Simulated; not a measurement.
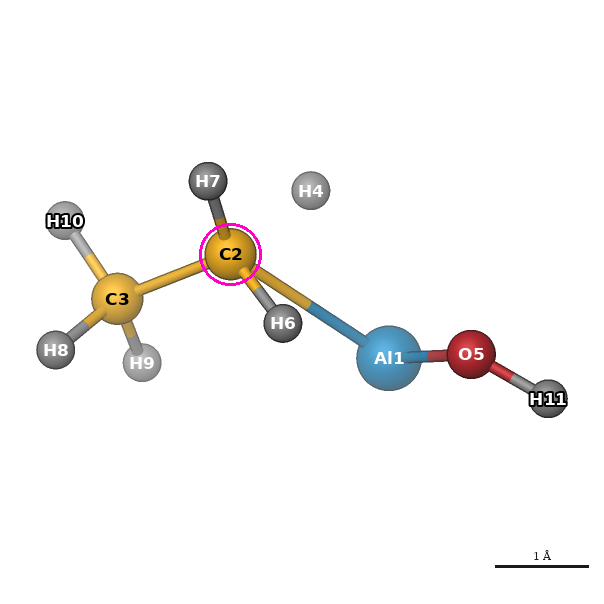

(Drawn from a calculation with the program.)

Orthographic view. Atoms fade into the background with distance from the viewer. Geometry: start.

### Which atoms are bonded to the circled atom?

The circled atom is C2; it is bonded to Al1, C3, H6, H7.

### Of Al1 and O5, which is nearer the viewer?

O5; the bond to Al1 points away from the viewer, so it looks shorter than its 1.75 Å.

### Which two atoms are farthest apart in space?

H10 and H11, 5.80 Å.

### What is the shortest path along bonds from the circled atom to H11?

C2–Al1–O5–H11, 3 bonds; through space the two are 3.80 Å apart.

Timing: the PBE0-D4/def2-SVP run behind this (11 atoms in its input) took 4.7 min of wall time on 4 threads of Intel Xeon at 2.5 GHz. The host was shared, and the program was a development build.
